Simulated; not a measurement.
# Layer-resolved density of states of Cs/Pt(111)

The density of states of Cs/Pt(111), projected onto the atoms of each layer (PBE, 6 × 6 k-points in the plane). Symbols along the top name the layers, the dashed line is the Fermi level. The brightest or darkest 1 % of values share one colour.

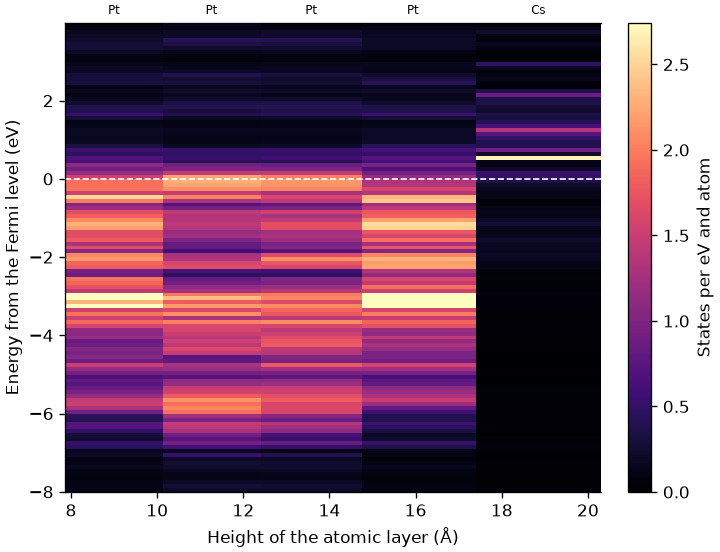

Within 1 eV of the Fermi level the Pt layer at 9.0 Å has the most states, 1.26 per eV and atom, and the Cs layer at 18.8 Å (one atom a cell, where full layers have four) the fewest, 0.37. There is one Cs atom to 26.6 Å² of surface. Cs sits on the upper face alone, in fcc hollows; whether it would rather sit elsewhere isn't told here. The lower face is bare. Spin–orbit coupling is left out.

Values given without a source come from calculations.

Run time: 2.8 min on 4 threads of Arm Neoverse V2, shared host (relaxation of atoms and DOS, PBE, CsPt16, 17 atoms, k-mesh 6×6×1, cutoff 420 eV).
